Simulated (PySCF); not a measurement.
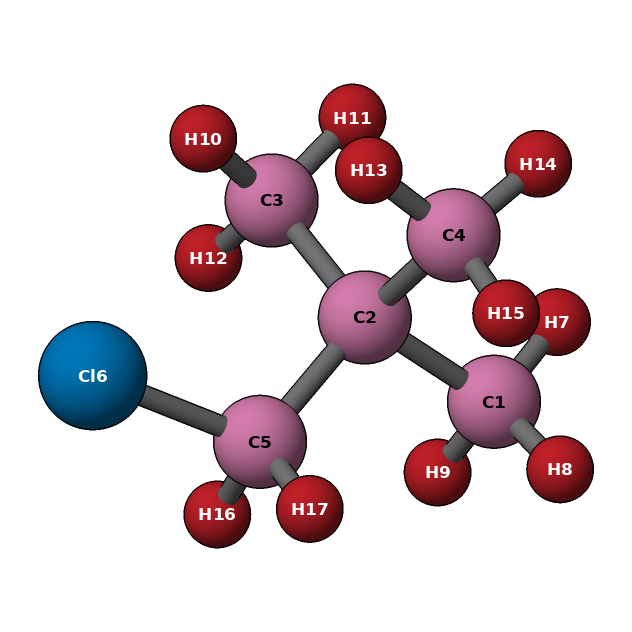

Geometry: a frame of a GFN2-xTB molecular-dynamics simulation, not a minimum. Properties computed with GIAO PBE0/pcSseg-1 NMR shielding, non-relativistic, gas phase (PySCF 2.14.0). Principal shieldings σ11 ≤ σ22 ≤ σ33, span Ω = σ33 − σ11, skew κ = 3(σiso − σ22)/Ω.

Give the shielding tensors of the Cl atoms.

```json
{"atom": "Cl6", "σ11": "805.1", "σ22": "875.0", "σ33": "1061.8", "σiso": "913.9", "Ω": "256.7", "κ": "0.46"}
```

Shieldings and span in ppm.

The PBE0/pcSseg-1 NMR shielding run behind this (17 atoms in its input) took 53 s on one thread (processor not recorded).
